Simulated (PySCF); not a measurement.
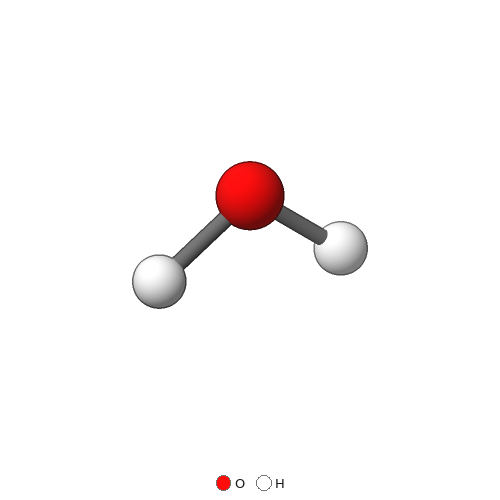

Computed geometry: PBE0-D4/def2-TZVP optimisation. No frequency run is at hand to confirm it as a minimum. Properties computed with RHF-CCSD(T), frozen core/def2-TZVPP, density fitting (PySCF 2.14.0).

What is the T1 diagnostic?

Answer. 0.008.

Run time: the CCSD(T)/def2-TZVPP run behind this (3 atoms in its input) took 4.8 s of wall time on 4 threads of virtual AMD Turin. The host was shared with other jobs.
